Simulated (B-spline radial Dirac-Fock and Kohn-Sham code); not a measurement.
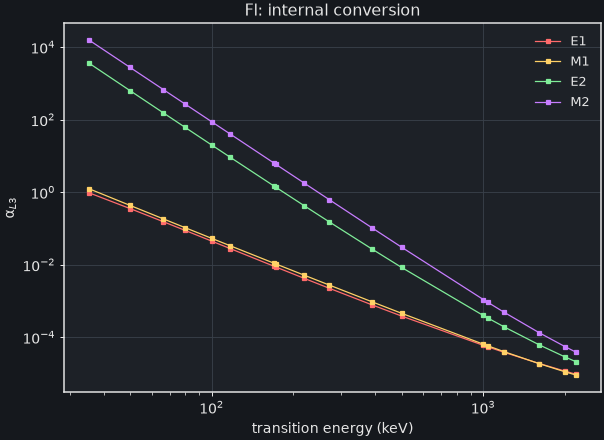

L3-subshell internal conversion coefficients against transition energy, at the marked points and joined by straight lines (also across edges). System: flerovium (Z = 114). Level of theory: a Dirac–Hartree–Slater potential of the neutral atom, no hole, surface-current nucleus; calculated with a B-spline radial code.

### How do the multipoles rank at 35.2 keV?

M2 (16000), E2 (3690), M1 (1.26), E1 (0.975).
